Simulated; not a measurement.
## Geometry relaxation, with input and output: GaH3BrCl

GaH3BrCl, computed with RKS PBE/def2-SVP.

The input holds or restrains some coordinates. It belongs to a series of runs on one base structure; here: pulled along the bonds that form and break, towards end B.

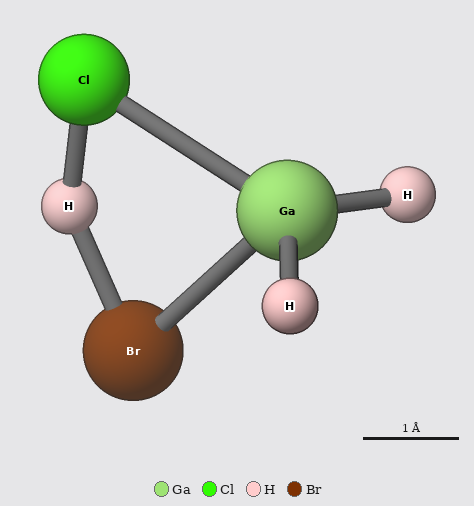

The starting structure (ball-and-stick view, seen at a tilt). Sticks mark near contacts. Bond lengths as drawn: Br–Ga 2.72 Å, Br–H 1.71 Å, Cl–Ga 2.59 Å, Cl–H 1.53 Å and Ga–H 1.57 Å.

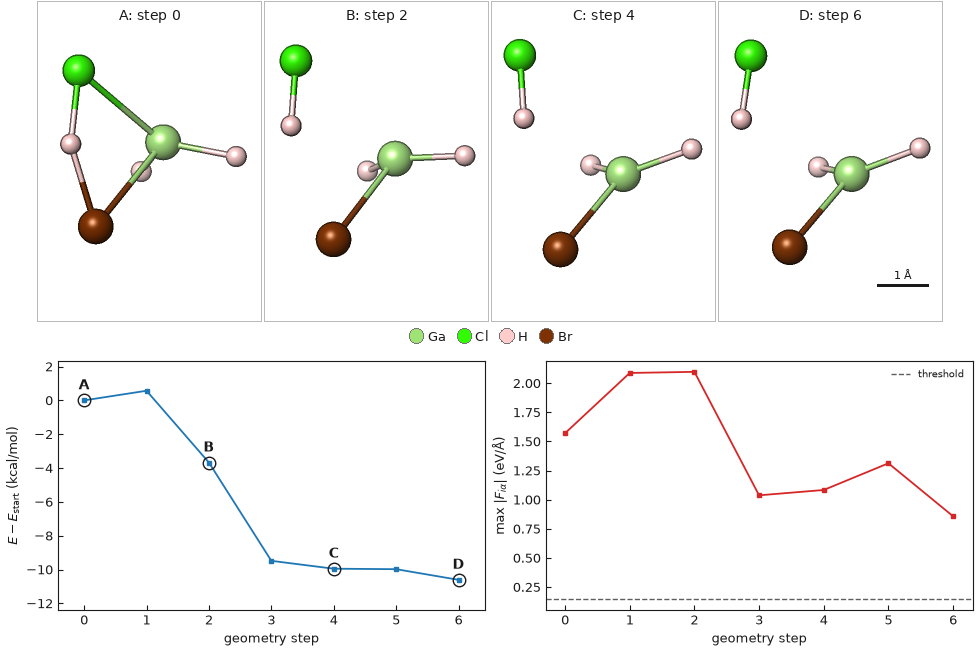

Frames of the restrained relaxation (ball-and-stick view, seen at a tilt) above the curves, on which the letters mark them (the first geometry is step 0 here and step 1 in the log).

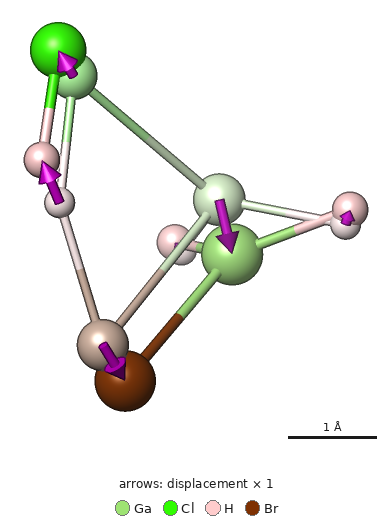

Start (faint) and end (solid) with the displacements as pink arrows, at true length (ball-and-stick view, seen at a tilt). The two geometries are laid on each other by the best rigid fit. The largest move after the best rigid fit is that of Ga1, 0.64 Å. By element the largest moves are Ga 0.64 Å, H 0.54 Å, Br 0.54 Å, Cl 0.37 Å. Among the contacts that change: Br5–H6 1.707 → 2.747 Å, Ga1–Cl2 2.590 → 3.433 Å, Ga1–Br5 2.720 → 2.403 Å, Cl2–H6 1.529 → 1.341 Å. Bonds break: Br5–H6 (1.71 → 2.75 Å), Ga1–Cl2 (2.59 → 3.43 Å). Among the angles that change: H3–Ga1–Br5 97.0° → 113.2°, H3–Ga1–H4 120.0° → 133.2°, H4–Ga1–Br5 101.2° → 113.3°. After 6 geometry steps the energy has fallen by 10.6 kcal/mol. Largest force component: 1.6 eV/Å at the start, 0.86 eV/Å at the end. (Atoms are counted from 1 in the order of the input.)

The input that produced these results follows, with the program's output.

Input
```yaml
crystal:
  periodic: [false, false, false]
  atoms:
    - { symbol: Ga, position_ang: [0.0, 0.0, 0.0] }
    - { symbol: Cl, position_ang: [0.0, 0.0, 2.59] }
    - { symbol: H, position_ang: [1.3596, 0.0, -0.785] }
    - { symbol: H, position_ang: [-1.3596, 0.0, -0.785] }
    - { symbol: Br, position_ang: [0.1137, -2.5787, 0.8577] }
    - { symbol: H, position_ang: [0.0645, -1.463, 2.1491] }
basis:
  gaussian: { orbitals: def2-SVP }
hamiltonian:
  xc: pbe
relax:
  f_tol: 0.15
  max_steps: 25
  restrain:
    - { distance: [0, 4], at: 2.42, k: 30.0 }
    - { distance: [5, 1], at: 1.37, k: 30.0 }
    - { distance: [0, 1], at: 3.44, k: 30.0 }
    - { distance: [5, 4], at: 2.75, k: 30.0 }
```

Launch command:
```bash
dft run input.yaml --threads 2 --pin off --max-ram 3072MiB --backend cpu --events-out ev --progress --plain --runs-dir out
```

The program's output
```
The last accepted step is kept in [file] (removed where the run ends without a failure and the disk answers)
Engine: dft, x86_64-unknown-linux-gnu
Functional definition: PBE
  parameter kappa = 0.804
  parameter beta = 0.06672455060314922
  exchange = pbe_x(kappa = kappa, mu = beta*pi^2/3)
  correlation = pbe_c(beta = beta)
1069 factors; their error is unknown
mean field evaluation 1: about -134952.1733 eV, gradient 3.2e1 eV
mean field evaluation 2: about -134950.8145 eV, gradient 4.6e1 eV
mean field evaluation 4: about -134953.7822 eV, gradient 1.4e0 eV
mean field evaluation 8: about -134953.7878 eV, gradient 5.0e-2 eV
mean field evaluation 16: about -134953.7028 eV, gradient 7.0e-6 eV
mean field -134953.70279705 eV, -4959.4571028864 hartree, gradient 7.0e-6 eV, S^2 0.000000; 0 other end points of the search recorded, 0 dependent functions left out
the calculation of the forces begins
reference -134953.70283326 eV, -4959.4571042169 hartree; 43, 43 occupied and 54, 54 virtual orbitals, 1069 factors
relax step   1: F+E_penalty+E_count = -134953.70279705 eV  Δ(F+E_penalty+E_count) = +0.000e0 eV  max|allowed force component| = 1.571e0 eV/Å  E_restraint = 28.87610047 eV  max|allowed force component, restraints' pulls added| = 2.684e1 eV/Å  Δτ_max = 0.0000 Å  (26 SCF iters, accepted)
  distance Ga 0 - Br 4 = 2.7200 Å
  distance H 5 - Cl 1 = 1.5294 Å
  distance Ga 0 - Cl 1 = 2.5900 Å
  distance H 5 - Br 4 = 1.7073 Å
these checks for a lower state are left out or cut short: starts, cluster_reference, orbital_swaps, neighbouring_geometries, increment
1069 factors; their error is unknown
mean field -134953.67811194 eV, -4959.4561957254 hartree, gradient 5.3e-5 eV, S^2 0.000000; 0 other end points of the search recorded, 0 dependent functions left out
the calculation of the forces begins
reference -134953.67814873 eV, -4959.4561970773 hartree; 43, 43 occupied and 54, 54 virtual orbitals, 1069 factors
relax step   2: F+E_penalty+E_count = -134953.67811194 eV  Δ(F+E_penalty+E_count) = +2.469e-2 eV  max|allowed force component| = 2.088e0 eV/Å  E_restraint = 12.13879247 eV  max|allowed force component, restraints' pulls added| = 1.803e1 eV/Å  Δτ_max = 0.1949 Å  (28 SCF iters, accepted)
  distance Ga 0 - Br 4 = 2.6626 Å
  distance H 5 - Cl 1 = 1.4292 Å
  distance Ga 0 - Cl 1 = 2.8994 Å
  distance H 5 - Br 4 = 2.0757 Å
these checks for a lower state are left out or cut short: starts, cluster_reference, orbital_swaps, neighbouring_geometries, increment
1069 factors; their error is unknown
mean field -134953.86220536 eV, -4959.4629610339 hartree, gradient 3.2e-5 eV, S^2 0.000000; 0 other end points of the search recorded, 0 dependent functions left out
the calculation of the forces begins
reference -134953.86224210 eV, -4959.4629623838 hartree; 43, 43 occupied and 54, 54 virtual orbitals, 1069 factors
relax step   3: F+E_penalty+E_count = -134953.86220536 eV  Δ(F+E_penalty+E_count) = -1.841e-1 eV  max|allowed force component| = 2.098e0 eV/Å  E_restraint = 2.89728247 eV  max|allowed force component, restraints' pulls added| = 9.074e0 eV/Å  Δτ_max = 0.1948 Å  (28 SCF iters, accepted)
  distance Ga 0 - Br 4 = 2.5415 Å
  distance H 5 - Cl 1 = 1.3362 Å
  distance Ga 0 - Cl 1 = 3.1737 Å
  distance H 5 - Br 4 = 2.4239 Å
these checks for a lower state are left out or cut short: starts, cluster_reference, orbital_swaps, neighbouring_geometries, increment
1069 factors; their error is unknown
mean field evaluation 32: about -134954.1996 eV, gradient 1.3e-3 eV
mean field -134954.11406036 eV, -4959.4722165341 hartree, gradient 2.7e-5 eV, S^2 0.000000; 0 other end points of the search recorded, 0 dependent functions left out
the calculation of the forces begins
reference -134954.11409759 eV, -4959.4722179023 hartree; 43, 43 occupied and 54, 54 virtual orbitals, 1069 factors
relax step   4: F+E_penalty+E_count = -134954.11406036 eV  Δ(F+E_penalty+E_count) = -2.519e-1 eV  max|allowed force component| = 1.038e0 eV/Å  E_restraint = 0.09021444 eV  max|allowed force component, restraints' pulls added| = 1.602e0 eV/Å  Δτ_max = 0.1944 Å  (28 SCF iters, accepted)
  distance Ga 0 - Br 4 = 2.4063 Å
  distance H 5 - Cl 1 = 1.3143 Å
  distance Ga 0 - Cl 1 = 3.4080 Å
  distance H 5 - Br 4 = 2.7087 Å
these checks for a lower state are left out or cut short: starts, cluster_reference, orbital_swaps, neighbouring_geometries, increment
1069 factors; their error is unknown
mean field -134954.13427979 eV, -4959.4729595847 hartree, gradient 2.4e-5 eV, S^2 0.000000; 0 other end points of the search recorded, 0 dependent functions left out
the calculation of the forces begins
reference -134954.13431676 eV, -4959.4729609432 hartree; 43, 43 occupied and 54, 54 virtual orbitals, 1069 factors
relax step   5: F+E_penalty+E_count = -134954.13427979 eV  Δ(F+E_penalty+E_count) = -2.022e-2 eV  max|allowed force component| = 1.084e0 eV/Å  E_restraint = 0.01013018 eV  max|allowed force component, restraints' pulls added| = 6.500e-1 eV/Å  Δτ_max = 0.2000 Å  (29 SCF iters, accepted)
  distance Ga 0 - Br 4 = 2.4043 Å
  distance H 5 - Cl 1 = 1.3551 Å
  distance Ga 0 - Cl 1 = 3.4270 Å
  distance H 5 - Br 4 = 2.7438 Å
these checks for a lower state are left out or cut short: starts, cluster_reference, orbital_swaps, neighbouring_geometries, increment
1069 factors; their error is unknown
mean field -134954.13549094 eV, -4959.4730040935 hartree, gradient 2.3e-5 eV, S^2 0.000000; 0 other end points of the search recorded, 0 dependent functions left out
the calculation of the forces begins
reference -134954.13552813 eV, -4959.4730054601 hartree; 43, 43 occupied and 54, 54 virtual orbitals, 1069 factors
relax step   6: F+E_penalty+E_count = -134954.13549094 eV  Δ(F+E_penalty+E_count) = -1.211e-3 eV  max|allowed force component| = 1.313e0 eV/Å  E_restraint = 0.00583685 eV  max|allowed force component, restraints' pulls added| = 1.130e0 eV/Å  Δτ_max = 0.1953 Å  (29 SCF iters, accepted)
  distance Ga 0 - Br 4 = 2.4081 Å
  distance H 5 - Cl 1 = 1.3627 Å
  distance Ga 0 - Cl 1 = 3.4275 Å
  distance H 5 - Br 4 = 2.7441 Å
these checks for a lower state are left out or cut short: starts, cluster_reference, orbital_swaps, neighbouring_geometries, increment
1069 factors; their error is unknown
mean field -134954.16278131 eV, -4959.4740069962 hartree, gradient 2.4e-5 eV, S^2 0.000000; 0 other end points of the search recorded, 0 dependent functions left out
the calculation of the forces begins
reference -134954.16281850 eV, -4959.4740083629 hartree; 43, 43 occupied and 54, 54 virtual orbitals, 1069 factors
relax step   7: F+E_penalty+E_count = -134954.16278131 eV  Δ(F+E_penalty+E_count) = -2.729e-2 eV  max|allowed force component| = 8.579e-1 eV/Å  E_restraint = 0.01760488 eV  max|allowed force component, restraints' pulls added| = 1.154e-2 eV/Å  Δτ_max = 0.0234 Å  (24 SCF iters, accepted)
  distance Ga 0 - Br 4 = 2.4029 Å
  distance H 5 - Cl 1 = 1.3413 Å
  distance Ga 0 - Cl 1 = 3.4332 Å
  distance H 5 - Br 4 = 2.7474 Å
1069 factors; their error is unknown
mean field evaluation 64: about -134954.1628 eV, gradient 1.9e-3 eV
mean field -134954.16278131 eV, -4959.4740069962 hartree, gradient 2.4e-5 eV, S^2 0.000000; 1 other end points of the search recorded, 0 dependent functions left out
the calculation of the forces begins
reference -134954.16281850 eV, -4959.4740083629 hartree; 43, 43 occupied and 54, 54 virtual orbitals, 1069 factors
Total energy: -134954.16281850 eV, -4959.4740083629 hartree
Atom 0 at     0.019791    -0.458423    -0.445947 Å, force     0.017239    -0.462671     0.376026 eV/Å
Atom 1 at     0.007479     0.116792     2.938672 Å, force     0.036278    -0.857948    -0.414631 eV/Å
Atom 2 at     1.443127     0.141610    -0.702543 Å, force     0.004192     0.004277     0.000219 eV/Å
Atom 3 at    -1.430331     0.069490    -0.709530 Å, force    -0.007912     0.001598     0.001124 eV/Å
Atom 4 at     0.078807    -2.729074     0.337875 Å, force    -0.013848     0.531513    -0.108708 eV/Å
Atom 5 at     0.059327    -1.182095     2.608273 Å, force    -0.035950     0.783231     0.145971 eV/Å
Dipole moment:    -0.002362     0.191416    -0.135949 e Å
```

Trajectory as extended XYZ (Å, eV, eV/Å), 7 frames, from step=1 to step=7
```
6
Properties=species:S:1:pos:R:3:forces:R:3 step=1 energy=-134953.70280
Ga    0.0000    0.0000    0.0000    0.0736  -1.5711   0.2183
Cl    0.0000    0.0000    2.5900   -0.0336   0.9102  -0.5525
H     1.3596    0.0000   -0.7850    0.3027   0.4656   0.4606
H    -1.3596    0.0000   -0.7850   -0.3133   0.3922   0.4863
Br    0.1137   -2.5787    0.8577   -0.0390  -0.0138  -0.3425
H     0.0645   -1.4630    2.1491    0.0097  -0.1831  -0.2702
6
Properties=species:S:1:pos:R:3:forces:R:3 step=2 energy=-134953.67811
Ga    0.0035   -0.0962   -0.1347    0.0217  -2.0882   0.5546
Cl   -0.0005    0.0134    2.7627    0.0250  -0.4561  -0.8372
H     1.3722    0.0044   -0.7872    0.8597   0.5590   0.1487
H    -1.3715    0.0036   -0.7865   -0.7933   0.4664   0.2196
Br    0.1155   -2.6302    0.6751   -0.0905   1.0183  -0.0004
H     0.0589   -1.3367    2.2975   -0.0226   0.5007  -0.0853
6
Properties=species:S:1:pos:R:3:forces:R:3 step=3 energy=-134953.86221
Ga    0.0068   -0.2214   -0.2597   -0.0276  -2.0978   0.4290
Cl   -0.0010    0.0285    2.9041    0.0089  -0.1412  -0.4482
H     1.3929    0.0155   -0.7876    1.0094   0.6040   0.0106
H    -1.3900    0.0127   -0.7851   -0.8841   0.4812   0.1028
Br    0.1151   -2.6461    0.4941   -0.1002   1.0347  -0.0538
H     0.0544   -1.2309    2.4610   -0.0064   0.1191  -0.0403
6
Properties=species:S:1:pos:R:3:forces:R:3 step=4 energy=-134954.11406
Ga    0.0096   -0.3670   -0.3885    0.0189  -1.0378   0.0978
Cl   -0.0023    0.0724    2.9911    0.0069  -0.1258  -0.2721
H     1.4369    0.0554   -0.7796    0.3351   0.3665   0.0642
H    -1.4289    0.0418   -0.7724   -0.2803   0.2551   0.1159
Br    0.1098   -2.6551    0.3496   -0.0757   0.4592   0.0256
H     0.0530   -1.1892    2.6267   -0.0049   0.0828  -0.0314
6
Properties=species:S:1:pos:R:3:forces:R:3 step=5 energy=-134954.13428
Ga    0.0240   -0.4763   -0.4138   -0.0938  -0.4408   0.2871
Cl   -0.1114    0.1202    2.9582    0.3250  -1.0837  -0.6287
H     1.4504    0.1149   -0.6711    0.0316  -0.0114   0.0297
H    -1.4169    0.0856   -0.6690    0.0135  -0.0187   0.0046
Br    0.0361   -2.7668    0.3170    0.0426   0.6071  -0.0702
H     0.1959   -1.1195    2.5054   -0.3188   0.9475   0.3775
6
Properties=species:S:1:pos:R:3:forces:R:3 step=6 energy=-134954.13549
Ga    0.0126   -0.4469   -0.4555    0.0503  -0.5895   0.4806
Cl    0.0058    0.1272    2.9236    0.0556  -1.3129  -0.4851
H     1.4417    0.1247   -0.6929    0.0876   0.0814  -0.0459
H    -1.4337    0.0731   -0.7080   -0.0954   0.0403  -0.0320
Br    0.0895   -2.7194    0.3372   -0.0418   0.5348  -0.1158
H     0.0621   -1.2005    2.6224   -0.0563   1.2458   0.1982
6
Properties=species:S:1:pos:R:3:forces:R:3 step=7 energy=-134954.16278
Ga    0.0198   -0.4584   -0.4459    0.0172  -0.4627   0.3760
Cl    0.0075    0.1168    2.9387    0.0363  -0.8579  -0.4146
H     1.4431    0.1416   -0.7025    0.0042   0.0043   0.0002
H    -1.4303    0.0695   -0.7095   -0.0079   0.0016   0.0011
Br    0.0788   -2.7291    0.3379   -0.0138   0.5315  -0.1087
H     0.0593   -1.1821    2.6083   -0.0360   0.7832   0.1460
```

Results in brief

- outcome: converged under the restraints of the input
- total energy: −134954.1628 eV
- mean-field energy: −134954.1628 eV
- largest force (length of the vector) at the end, held atoms and coordinates included: 0.954 eV/Å
- hardware: 2 threads of Intel Xeon (Sapphire Rapids), 192 GiB of memory available, shared host
- wall time: 13 s (CPU time 24 s)
- peak memory: 0.16 GiB
